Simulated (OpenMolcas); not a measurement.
**CH5NOSi (SMILES O/C=N/[SiH3]), step by step**

Aim: a series of 16 runs (HF/ANO-S-MB, CASSCF(6,6)/ANO-S-VDZ, CASPT2(6,6)/ANO-S-VDZ, MC-PDFT[tOreLYP](6,6)/ANO-S-VDZ, CASPT2[IPEA 0.15](6,6)/ANO-S-VDZ, MC-PDFT[ftPBE](6,6)/ANO-S-VDZ, MC-PDFT[tPBE](6,6)/ANO-S-VDZ, SC-NEVPT2(6,6)/ANO-S-VDZ, and more) of CH5NOSi. 

The calculation is run with OpenMolcas 26.06.

1 further run of the same task is left out (it didn't finish).

### Step 1. The system as given

CH5NOSi has 9 atoms, charge 0, and is taken as a singlet. As SMILES, `O/C=N/[SiH3]`. The shape is that of a GFN2-xTB optimisation. This is one conformer, not always the lowest.

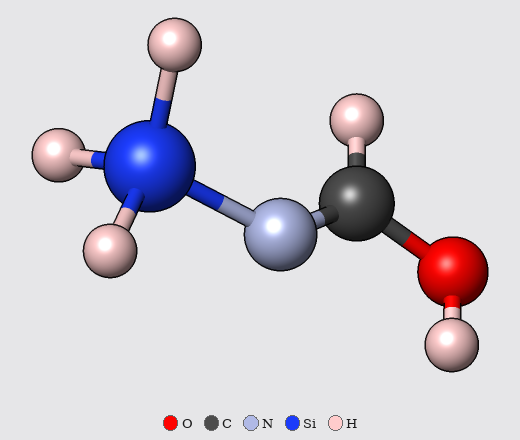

The structure, seen from a chosen angle (oxygen red, carbon dark grey, nitrogen light blue, silicon blue, hydrogen pink).

### Step 2. The energy at HF/ANO-S-MB (run 1)

File step1.input:

```
>>> EXPORT MOLCAS_PRINT=2
&gateway
coord
9
angstrom
O       -1.148870       2.128540       0.227990
C       -0.647940       0.927270       0.496460
N       -0.002630       0.271090      -0.349880
Si       0.748250      -1.279020      -0.292590
H       -0.926390       2.370690      -0.685360
H       -0.888170       0.639570       1.524940
H        1.750160      -1.350160       0.773260
H       -0.247020      -2.331850      -0.081280
H        1.362620      -1.376130      -1.613540
basis
ANO-S-MB
group
NoSym
&seward
&scf
prorbitals
1 1
```

Started as:

```console
$ export MOLCAS_MEM=1860
$ pymolcas step1.input > step1.log
```

Log:

```text
--- Start Module: gateway ---
[...]
--- Stop Module: gateway /rc=_RC_ALL_IS_WELL_ ---
--- Start Module: seward ---
[...]
      Basis functions           29
--- Stop Module: seward /rc=_RC_ALL_IS_WELL_ ---
[...]
--- Start Module: scf ---
[...]
       Convergence after  11 Iterations
[...]
::    Total SCF energy                               -458.5797368914
[...]
      Total spin, S                                     0.0000000000
[...]
      Total electronic charge=   40.000000
      Total            charge=   -0.000000
[...]
      Dipole Moment (debye):
      Origin of the operator (angstrom)=   -0.0559    0.1483   -0.0475
                   X=  4.0744E-01               Y= -8.9214E-01               Z=  1.0099E-01           Total=  9.8597E-01
      Quadrupole Moment (debye*angstrom):
[...]
--- Stop Module: scf /rc=_RC_ALL_IS_WELL_ ---
[...]
```

It took 2.9 s on 1 thread of Intel Xeon Platinum 8259CL at 2.50GHz (Skylake/Cascade Lake), shared host; peak memory 0.37 GiB.

### Step 3. The excited states at CASSCF(6,6)/ANO-S-VDZ (2 states averaged) (run 2)

File step2.input:

```
* CH5NOSi CASSCF
>>> EXPORT MOLCAS_PRINT=2

&GATEWAY
  Coord
  9
  angstrom
  O       -1.148870       2.128540       0.227990
  C       -0.647940       0.927270       0.496460
  N       -0.002630       0.271090      -0.349880
  Si       0.748250      -1.279020      -0.292590
  H       -0.926390       2.370690      -0.685360
  H       -0.888170       0.639570       1.524940
  H        1.750160      -1.350160       0.773260
  H       -0.247020      -2.331850      -0.081280
  H        1.362620      -1.376130      -1.613540
  Basis=ANO-S-MB
  Group=NoSym

&SEWARD

&RASSCF
  FileOrb=$CurrDir/step1.ScfOrb
  Alter=4
  1 12 18
  1 14 19
  1 17 20
  1 22 25
  Spin=1
  Nactel=6 0 0
  Inactive=17
  Ras2=6
  CIRoot=2 2 1
  OrbListing=Nothing
>>> COPY $Project.RunFile RUNFIL1
>>> COPY $Project.RasOrb INPORB

&GATEWAY
  Coord
  9
  angstrom
  O       -1.148870       2.128540       0.227990
  C       -0.647940       0.927270       0.496460
  N       -0.002630       0.271090      -0.349880
  Si       0.748250      -1.279020      -0.292590
  H       -0.926390       2.370690      -0.685360
  H       -0.888170       0.639570       1.524940
  H        1.750160      -1.350160       0.773260
  H       -0.247020      -2.331850      -0.081280
  H        1.362620      -1.376130      -1.613540
  Basis=ANO-S-VDZ
  Group=NoSym

&SEWARD
>>> COPY $Project.RunFile RUNFIL2

&EXPBAS

&RASSCF
  FileOrb=$Project.ExpOrb
  Spin=1
  Nactel=6 0 0
  Inactive=17
  Ras2=6
  CIRoot=2 2 1
  OrbListing=Nothing
```

Started as:

```console
$ export MOLCAS_MEM=1860
$ pymolcas step2.input > step2.log
```

Log:

```text
--- Start Module: gateway ---
[...]
--- Stop Module: gateway /rc=_RC_ALL_IS_WELL_ ---
[...]
      Basis functions           29
[...]
      Number of active orbitals                  6
[...]
      Spin quantum number                      0.0
[...]
      Active orbitals                            6
[...]
      Number of CSFs                           175
[...]
      Number of root(s) required                 2
[...]
      Convergence after 40 iterations
[...]
      printout of CI-coefficients larger than  0.05 for root  1
      energy=    -458.633767
      conf/sym  111111     Coeff  Weight
             1  222000  -0.95412 0.91035
             2  22ud00  -0.18792 0.03531
            11  220200   0.17759 0.03154
            31  202020   0.08981 0.00807
            51  u2ud0d  -0.05803 0.00337
[...]
      Natural orbitals and occupation numbers for root  1
      sym 1:   1.989822   1.976793   1.914090   0.086793   0.023324   0.009178
      Natural orbitals and occupation numbers for root  2
      sym 1:   0.998991   1.976611   1.998129   1.001555   0.023759   0.000956
      ************************************************************************************************************************
      *                                                    Final results                                                     *
[...]
::    RASSCF root number  1 Total energy:   -458.63376654
::    RASSCF root number  2 Total energy:   -458.44865535
[...]
      Basis functions           50
[...]
--- Start Module: expbas ---
[...]
--- Stop Module: expbas /rc=_RC_ALL_IS_WELL_ ---
--- Start Module: rasscf ---
[...]
      Convergence after 15 iterations
[...]
      Natural orbitals and occupation numbers for root  1
      sym 1:   1.977862   1.982860   1.927215   0.072617   0.022220   0.017226
      Natural orbitals and occupation numbers for root  2
      sym 1:   0.979395   1.979026   1.996204   1.019911   0.021715   0.003749
      ************************************************************************************************************************
      *                                                    Final results                                                     *
[...]
::    RASSCF root number  1 Total energy:   -458.94407983
::    RASSCF root number  2 Total energy:   -458.75116718
[...]
      Total electronic charge=   40.000000
      Total            charge=   -0.000000
[...]
      Dipole Moment (debye):
      Origin of the operator (angstrom)=   -0.0559    0.1483   -0.0475
                   X=  1.4457E+00               Y= -1.8564E+00               Z= -1.1179E+00           Total=  2.6050E+00
      Quadrupole Moment (debye*angstrom):
[...]
```

Run time: 14 s. Hardware: 1 thread of Intel Xeon Platinum 8259CL at 2.50GHz (Skylake/Cascade Lake), shared host; peak memory 0.38 GiB.

Runs 3 to 10 aren't shown in full; the table further down has their settings and results.

### Step 4. The vertical excitations at CASPT2[IPEA 0](6,6)/ANO-S-VDZ (ipea shift 0 Eh, pt2 variant MS, real shift 0.3 Eh, 2 states averaged) (run 11)

File step11.inp:

```
&GATEWAY
  COORD
  9
  angstrom
  O       -1.148870       2.128540       0.227990
  C       -0.647940       0.927270       0.496460
  N       -0.002630       0.271090      -0.349880
  Si       0.748250      -1.279020      -0.292590
  H       -0.926390       2.370690      -0.685360
  H       -0.888170       0.639570       1.524940
  H        1.750160      -1.350160       0.773260
  H       -0.247020      -2.331850      -0.081280
  H        1.362620      -1.376130      -1.613540
  BASIS = ANO-S-VDZ
  GROUP = NoSym

&SEWARD

&RASSCF
  FILEORB = $CurrDir/step2.RasOrb
  SPIN = 1
  NACTEL = 6 0 0
  INACTIVE = 17
  RAS2 = 6
  CIROOT = 2 2 1
  ORBLISTING = Nothing

&CASPT2
  MULTISTATE = all
  IPEA = 0
  SHIFT = 0.3

&RASSI
  NROFJOBIPHS = 1 all
  IPHNAMES
  JOBMIX
  EJOB
```

Started as:

```console
$ export MOLCAS_MEM=1860
$ pymolcas step11.inp > step11.log
```

Log:

```text
--- Start Module: gateway ---
[...]
--- Stop Module: gateway /rc=_RC_ALL_IS_WELL_ ---
[...]
      Basis functions           50
[...]
      Number of active orbitals                  6
[...]
      Spin quantum number                      0.0
[...]
      Active orbitals                            6
[...]
      Number of CSFs                           175
[...]
      Number of root(s) required                 2
[...]
      Convergence after  4 iterations
[...]
      printout of CI-coefficients larger than  0.05 for root  1
      energy=    -458.944080
      conf/sym  111111     Coeff  Weight
             1  222000  -0.95613 0.91419
             2  22ud00  -0.18242 0.03328
            10  u2200d   0.05541 0.00307
            11  220200   0.15874 0.02520
            31  202020   0.08545 0.00730
            46  022002   0.06610 0.00437
[...]
      Natural orbitals and occupation numbers for root  1
      sym 1:   1.977862   1.982860   1.927215   0.072617   0.022220   0.017226
      Natural orbitals and occupation numbers for root  2
      sym 1:   0.979394   1.979026   1.996204   1.019912   0.021716   0.003749
      ************************************************************************************************************************
      *                                                    Final results                                                     *
[...]
::    RASSCF root number  1 Total energy:   -458.94407971
::    RASSCF root number  2 Total energy:   -458.75116730
[...]
      Total electronic charge=   40.000000
      Total            charge=   -0.000000
[...]
      Dipole Moment (debye):
      Origin of the operator (angstrom)=   -0.0559    0.1483   -0.0475
                   X=  1.4457E+00               Y= -1.8563E+00               Z= -1.1179E+00           Total=  2.6049E+00
      Quadrupole Moment (debye*angstrom):
[...]
--- Start Module: caspt2 ---
[...]
::    MS-CASPT2 Root  1     Total energy:   -459.24535912
::    MS-CASPT2 Root  2     Total energy:   -459.05745815
[...]
--- Stop Module: caspt2 /rc=_RC_ALL_IS_WELL_ ---
[...]
--- Start Module: rassi ---
[...]
::    RASSI State    1     Total energy:    -459.24535911929263
::    RASSI State    2     Total energy:    -459.05745814683780
[...]
  SPIN-FREE ENERGIES:
  (Shifted by EMIN (a.u.) =       -459.2453591193)
 SF State       Relative EMIN(au)   Rel lowest level(eV)    D:o, cm**(-1)
     1             0.0000000000        0.0000000000              0.0000
     2             0.1879009725        5.1130459375          41239.4967
[...]
--- Stop Module: rassi /rc=_RC_ALL_IS_WELL_ ---
[...]
```

Run time: 5.7 s. Hardware: 1 thread of Intel Xeon Platinum 8259CL at 2.50GHz (Skylake/Cascade Lake), shared host; peak memory 0.38 GiB.

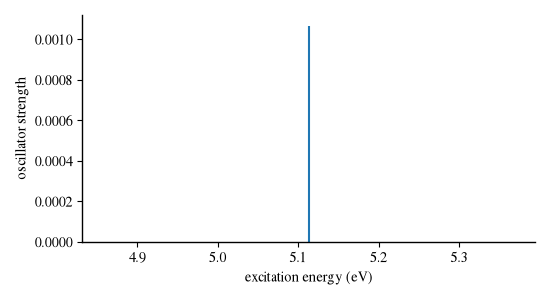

Vertical excitations as sticks.

Runs 12 to 15 aren't shown in full; the table further down has their settings and results.

### Step 5. A geometry optimisation at CASSCF(6,6)/ANO-S-VDZ (2 states averaged, root 2) (run 16)

File step16.inp:

```
&gateway
  coord
  9
  angstrom
  O       -1.148870       2.128540       0.227990
  C       -0.647940       0.927270       0.496460
  N       -0.002630       0.271090      -0.349880
  Si       0.748250      -1.279020      -0.292590
  H       -0.926390       2.370690      -0.685360
  H       -0.888170       0.639570       1.524940
  H        1.750160      -1.350160       0.773260
  H       -0.247020      -2.331850      -0.081280
  H        1.362620      -1.376130      -1.613540
  basis=ANO-S-VDZ
  group=NoSym
>>> COPY $CurrDir/step2.RasOrb $Project.RasOrb
>>> EXPORT MOLCAS_MAXITER=40
>>> Do While

&seward

&rasscf
  fileorb=$Project.RasOrb
  spin=1
  nactel=6 0 0
  inactive=17
  ras2=6
  ciroot=2 2 1
  rlxroot=2
  orblisting=Nothing

&slapaf
>>> EndDo
```

Started as:

```console
$ export MOLCAS_MEM=1860
$ pymolcas step16.inp > step16.log
```

Log:

```text
--- Start Module: gateway ---

                                              &GATEWAY

                       available to each process: 1.9 GB of memory, 1 thread

++    Symmetry information:
      ---------------------

                    Character Table for C1

                             E
                    a        1  x, y, xy, Rz, z, xz, Ry, yz, Rx, I
--

++    Basis set information:
      ----------------------

      Basis set label: O.ANO-S...3S2P.

      Electronic valence basis set:
      ------------------
      Associated Effective Charge   8.000000 au
      Associated Actual Charge      8.000000 au
      Nuclear Model: Point charge

[... 276 lines left out ...]
      printout of CI-coefficients larger than  0.05 for root  2
[... 275 lines left out ...]
 Warning perturbation number                     1  might diverge
[... 597 lines left out ...]
Iter      Energy       Change     Norm      Max    Element    Max     Element     Final Energy Update Update   Index
[... 593 lines left out ...]
 Convergence not reached yet!
[... 650 lines left out ...]
 Convergence not reached yet!
[... 649 lines left out ...]
       +  Value      Threshold Converged? +  Value      Threshold Converged? +
[... 523 lines left out ...]
 * Nuclear coordinates of the final structure / angstrom *
[... 56 lines left out ...]
           ***************************************************************
           *              Valence Dihedral Angles / degree               *
           ***************************************************************
                    Atom centers                       Phi1     Phi2     Theta
           5 H5       1 O1       2 C2       6 H6        114.86   114.36  -147.03
           3 N3       2 C2       1 O1       5 H5        113.78   114.86    75.23
--
--- Stop Module: slapaf /rc=_RC_NOT_CONVERGED_ ---

.#######################.
.# Convergence problem #.
.#######################.

    Timing: Wall=359.43 User=310.75 System=33.34
```

Run time: 6 min. Hardware: 1 thread of Intel Xeon Platinum 8259CL at 2.50GHz (Skylake/Cascade Lake), shared host; peak memory 0.38 GiB.

The iterations ended before the threshold was met.

### Step 6. The series

```csv
run,level,swaps,task,partner,energy (Eh),dipole moment (D) of the reference,wall time
1,HF/ANO-S-MB,–,energy,base,-458.579737,0.99,2.9 s
2,"CASSCF(6,6)/ANO-S-VDZ (2 states averaged)",4,excited,base,-458.944080,1.98,14 s
3,"CASSCF(6,6)/ANO-S-VDZ (2 states averaged)",0,excited,base,-458.944080,1.98,4.5 s
4,"CASPT2(6,6)/ANO-S-VDZ (ipea shift 0.25 Eh, pt2 variant MS, real shift 0.3 Eh, 2 states averaged)",0,excited,base,-459.244361,1.98,5.4 s
5,"MC-PDFT[tOreLYP](6,6)/ANO-S-VDZ (hybrid share 0.25, 2 states averaged)",0,excited,O1–C2 1.99 Å,-459.941205,6.09,7.2 s
6,"CASSCF(6,6)/ANO-S-VDZ",0,optimise,base,-458.976969,2.10,2.6 min
7,"CASPT2[IPEA 0.15](6,6)/ANO-S-VDZ (ipea shift 0.15 Eh, pt2 variant MS, 2 states averaged, sigma1 shift 0.2)",0,excited,rattled,-459.206701,2.25,7.5 s
8,"MC-PDFT[ftPBE](6,6)/ANO-S-VDZ (hybrid share 0.25)",0,scan,base,-459.922466,–,46 s
9,"MC-PDFT[tPBE](6,6)/ANO-S-VDZ",0,gradient,base,-460.111892,1.78,20 s
10,"SC-NEVPT2(6,6)/ANO-S-VDZ (pt2 variant QD-SC-NEVPT2, 2 states averaged)",0,excited,base,-459.248937,1.98,5.1 s
11,"CASPT2[IPEA 0](6,6)/ANO-S-VDZ (ipea shift 0 Eh, pt2 variant MS, real shift 0.3 Eh, 2 states averaged)",0,excited,base,-459.245359,1.98,5.7 s
12,"MC-PDFT[ftPBE](6,6)/ANO-S-VDZ (hybrid share 0.25)",0,scan,base,-459.922466,–,45 s
13,"CASSCF(6,6)/ANO-S-VDZ (2 states averaged, root 1)",0,gradient,base,-458.944080,1.98,8.7 s
14,"MC-PDFT[tPBE](6,6)/ANO-S-VDZ (2 states averaged)",0,excited,base,-460.113732,1.98,12 s
15,"MC-PDFT[tBLYP](6,6)/ANO-S-VDZ (2 states averaged)",0,excited,base,-460.411936,–,6.6 s
16,"CASSCF(6,6)/ANO-S-VDZ (2 states averaged, root 2)",0,optimise,base,not converged,–,6 min
```

### Step 7. What came out

```
                                                                                quantity          value
                  run 15, MC-PDFT[tBLYP](6,6)/ANO-S-VDZ: energy of the lowest of 2 roots  -460.41194 Eh
run 15, MC-PDFT[tBLYP](6,6)/ANO-S-VDZ: lowest excitation energy within this active space        5.06 eV
```

**Reading.** In run 1 the basis is minimal, so the values are rough. All runs together took 12 min, the longest 6 min. 1 of the 16 runs did not end normally.
